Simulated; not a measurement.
# Layer-resolved density of states of K/Ag(100)

The density of states of K/Ag(100), projected onto the atoms of each layer (PBE, 6 × 6 k-points in the plane). Symbols along the top name the layers, the dashed line is the Fermi level. The brightest or darkest 1 % of values share one colour.

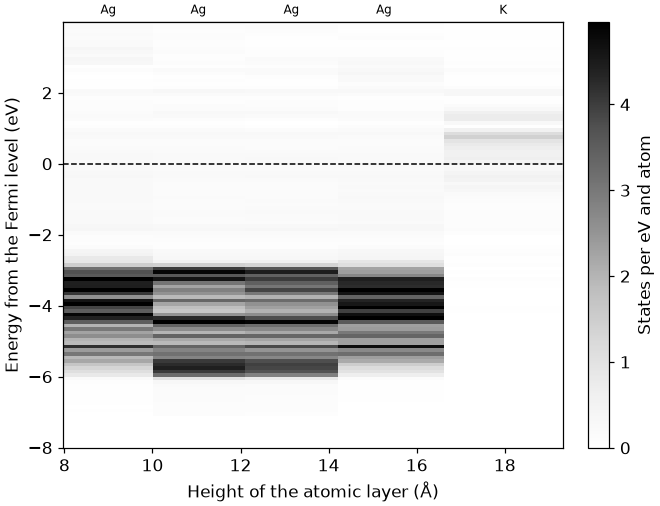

Within 1 eV of the Fermi level the K layer at 18.0 Å (one atom a cell, where full layers have four) has the most states, 0.58 per eV and atom, and the Ag layers at 11.0 and 13.2 Å the fewest, 0.21. There is one K atom to 33.5 Å² of surface. K sits on the upper face alone, in hollows; whether it would rather sit elsewhere isn't told here. The lower face is bare.

Unless a measurement is named, the values are calculated.

Run time: 96 s on 4 threads of AMD EPYC 9R14 (Zen 4), shared host (relaxation of atoms and DOS, PBE, KAg16, 17 atoms, k-mesh 6×6×1, cutoff 420 eV).
